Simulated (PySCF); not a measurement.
# H2O: geometry relaxation

H2O, computed with RKS PBE0-D4/def2-TZVP, density fitting (PySCF 2.14.0).

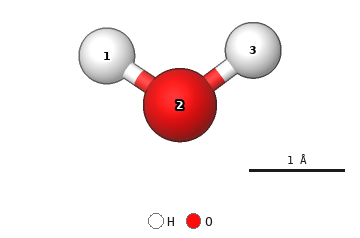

*The structure as given in the input (ball-and-stick view, seen at a tilt; atoms are numbered from 1 in the order of the input).*

## Input file
```python
import json, numpy as np
from pyscf import gto, scf, dft, mp, cc
EV, BOHR = 27.211386245988, 0.529177210903
mol = gto.M(atom="""
H 1.411406 0.087648 -0.907264
O 0.964796 0.194346 -0.060969
H 1.096614 -0.613589 0.447165
""", basis="def2-tzvp", charge=0, spin=0, max_memory=7225, verbose=0)
def mean_field(mol, dm=None):
    mf = dft.RKS(mol, xc="pbe0").density_fit()
    mf.conv_tol = 1e-9; mf.grids.level = 4
    mf.kernel(dm0=dm)
    if not mf.converged: mf = mf.newton().run(mf.mo_coeff, mf.mo_occ)
    assert mf.converged
    return mf
def d4(mol):
    from pyscf.dispersion.dftd4 import DFTD4Dispersion
    real = gto.M(atom=[(mol.atom_pure_symbol(i), mol.atom_coord(i)) for i in range(3)], unit='B', charge=mol.charge, spin=None, basis='def2-svp', verbose=0)
    r = DFTD4Dispersion(real, xc="pbe0", atm=True).get_dispersion(grad=True); return r["energy"], r["gradient"]
def energy_and_gradient(mol, dm=None):
    mf = mean_field(mol, dm); e, g = d4(mol)
    return mf, (mf.e_tot + e) * EV, (mf.nuc_grad_method().kernel()[:3] + g) * EV / BOHR
out = {}
# rational-function steps on a BFGS-updated Hessian; the first Hessian (eV/A^2) comes from GFN2-xTB
H = np.load("h0.npy"); x = mol.atom_coords(unit="A").ravel(); dm = old = None; trust = 0.2; steps = []
for it in range(90):
    mol.set_geom_(x.reshape(-1, 3), unit="A"); mf, e, g = energy_and_gradient(mol, dm); g = g.ravel(); dm = mf.make_rdm1()
    print(f"relax step {it + 1}: E = {e:.6f} eV, largest force component {abs(g).max():.4f} eV/A", flush=True); steps.append([e, x.reshape(-1, 3).tolist(), (-g).reshape(-1, 3).tolist()])
    if abs(g).max() < 0.008: out['converged'] = True; break
    if old is not None:
        s, z = x - old[0], g - old[1]
        if s @ z > 1e-8: H = H + np.outer(z, z) / (s @ z) - np.outer(H @ s, H @ s) / (s @ H @ s)
        trust = max(0.03, trust / 2) if e > old[2] + 1e-4 else min(0.35, trust * 1.3)
    w, V = np.linalg.eigh(H); w = np.maximum(abs(w), 0.08); f = V.T @ g; M = np.diag(np.append(w, 0.0)); M[-1, :-1] = M[:-1, -1] = f
    dx = V @ (-f / (w - np.linalg.eigvalsh(M)[0])); big = np.linalg.norm(dx.reshape(-1, 3), axis=1).max(); dx *= min(1, trust / big)
    old = (x, g, e); x = x + dx
out.update(energy=e, forces=steps[-1][2], positions=steps[-1][1], steps=steps)
out['s2'] = mf.spin_square()[0]; out['nelec'] = mol.nelec
print(f"Total energy {out['energy']:.6f} eV, <S^2> {out['s2']:.4f}")
json.dump(out, open("out.json", "w"), default=float)
```

Launch command:
```bash
OMP_NUM_THREADS=4 python run.py
```

## Log
```
relax step 1: E = -2078.331670 eV, largest force component 0.3177 eV/A
relax step 2: E = -2078.337980 eV, largest force component 0.0290 eV/A
relax step 3: E = -2078.338025 eV, largest force component 0.0029 eV/A
```

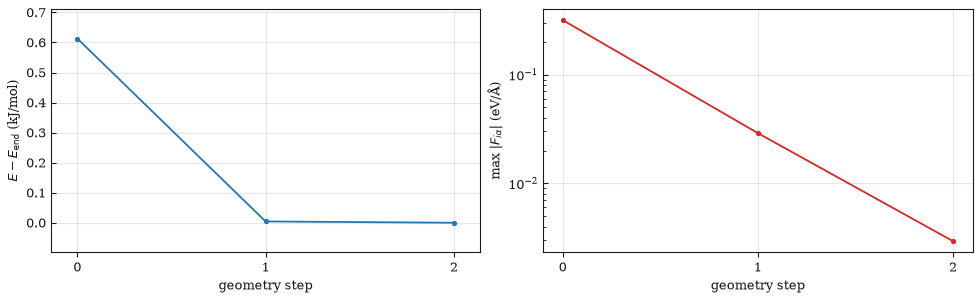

*Progress of the relaxation, step by step (the first geometry is step 0 here and step 1 in the log).*

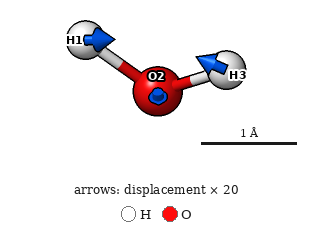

*The starting structure with the displacements as blue arrows, magnified 20 times (ball-and-stick view, seen at a tilt). The two geometries are laid on each other by the best rigid fit.*

The largest moves after the best rigid fit, 0.018 Å, are those of H1 and H3. Largest moves by element: H 0.018 Å, O 0.011 Å. Among the angles that change: H1–O2–H3 107.9° → 105.1°. After 2 geometry steps the energy has fallen by 0.61 kJ/mol. Largest force component: 0.32 eV/Å at the start, 0.0029 eV/Å at the end. (Atoms are counted from 1 in the order of the input.)

```
Total energy -2078.338025 eV, <S^2> 0.0000
```

## Trajectory as extended XYZ (Å, eV, eV/Å), 3 frames, from step=1 to step=3
```
3
Properties=species:S:1:pos:R:3:forces:R:3 step=1 energy=-2078.33167
H     1.4114    0.0876   -0.9073   -0.0485  -0.1787   0.2777
O     0.9648    0.1943   -0.0610   -0.0323   0.0295   0.0400
H     1.0966   -0.6136    0.4472    0.0808   0.1492  -0.3177
3
Properties=species:S:1:pos:R:3:forces:R:3 step=2 energy=-2078.33798
H     1.4107    0.0745   -0.8931    0.0046   0.0145  -0.0240
O     0.9585    0.2042   -0.0571    0.0011   0.0026  -0.0049
H     1.1034   -0.6098    0.4292   -0.0058  -0.0171   0.0290
3
Properties=species:S:1:pos:R:3:forces:R:3 step=3 energy=-2078.33803
H     1.4102    0.0767   -0.8940    0.0009  -0.0002  -0.0018
O     0.9588    0.2035   -0.0568   -0.0005  -0.0018   0.0029
H     1.1033   -0.6107    0.4301   -0.0004   0.0021  -0.0011
```

## Key numbers

- outcome: converged
- total energy: −2078.3380 eV
- largest force (length of the vector) at the end: 0.004 eV/Å
- hardware: 4 threads of Oxide Virtual Turin-like, 27 GiB of memory available, shared host
- wall time: 2.5 s (CPU time 6.8 s)
- peak memory: 0.43 GiB
